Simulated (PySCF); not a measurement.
BClH8OSi3 (SMILES [SiH3]B([SiH3])O[SiH2]Cl)

The calculation's input:

```
{"job": {"kind": "nmr", "xc": "PBE0", "basis": "pcSseg-1"}, "charge": 0, "multiplicity": 1}
Si     2.042417    -1.020090     0.809268
B      0.343425    -0.417513    -0.158845
Si     0.044894     1.600585    -0.367250
O     -0.493144    -1.380918    -0.612394
Si    -1.888350    -1.539853    -1.517515
Cl    -1.379119    -2.457364    -3.280326
H      2.146294    -2.508456     0.933261
H      2.093994    -0.421263     2.183191
H      3.247632    -0.517036     0.071683
H      1.199430     2.172648    -1.132992
H     -1.220304     2.028817    -1.045560
H      0.070478     2.220931     0.997101
H     -2.469746    -0.208832    -1.820846
H     -2.802727    -2.419659    -0.754945
```

Run with:

```sh
OMP_NUM_THREADS=1 python cluster_run.py task.json out
```

Geometry: PBE0-D3(BJ)/def2-SVP.

Computed with PBE0/pcSseg-1, SCF density, gas phase, non-relativistic in PySCF 2.14.0.

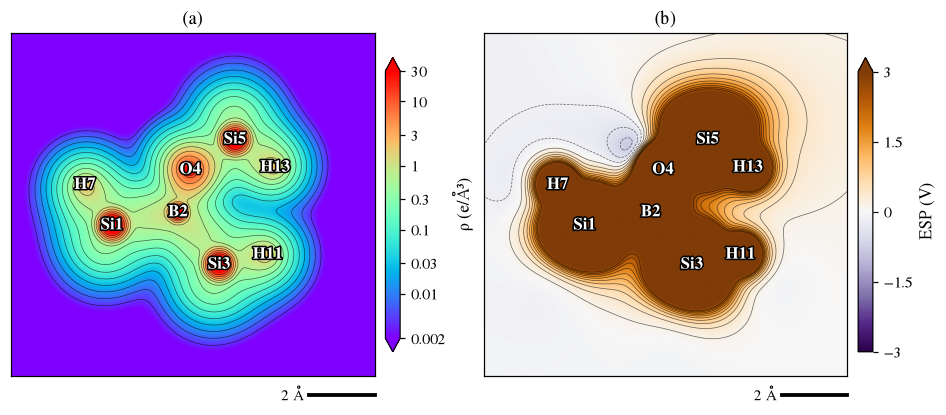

Figure 1. (a) electron density; (b) molecular electrostatic potential on the plane of atoms Si3, B2 and O4.

**What does the map show?**

- Atoms in the plane: Si, B, O and H.
- B–O (1.35 Å): the density is about 2.1 e/Å³ at the midpoint.
- Si–O (1.67 Å): ρ at the midpoint is about 1.1 e/Å³.
- Si–B (2.05 Å): the density is about 0.77 e/Å³ at the midpoint.
- Si–H (1.50 Å): ρ is about 0.76 e/Å³ halfway.
- In this plane, outside the dense part of the molecule, the potential is most negative (−0.8 V) near O4.

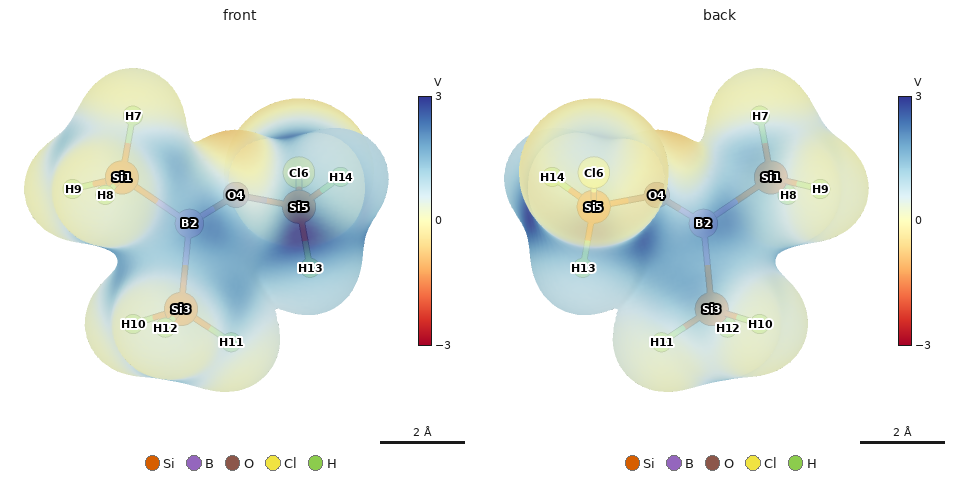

Figure 2. The electrostatic potential painted on the density surface at 0.004 e/bohr³, seen from the front and from behind; the colour scale runs from red (negative) to blue (positive).

**Describe the electrostatic potential map.**

The most negative region (about −0.6 V) lies over O4, the most positive (about +2.8 V) over Si5. Cl6 shows a σ-hole: about +0.5 V at the tip opposite its bond, against about −0.1 V on its flanks.

**How polar is the molecule by this calculation?**

Its dipole moment is 1.79 D.

Run time: the PBE0/pcSseg-1 NMR shielding run behind this (14 atoms in its input) took 30 s of wall time on one thread of Arm Neoverse V1, with a peak memory of 0.9 GiB. The host was shared with other jobs, which can slow a run.
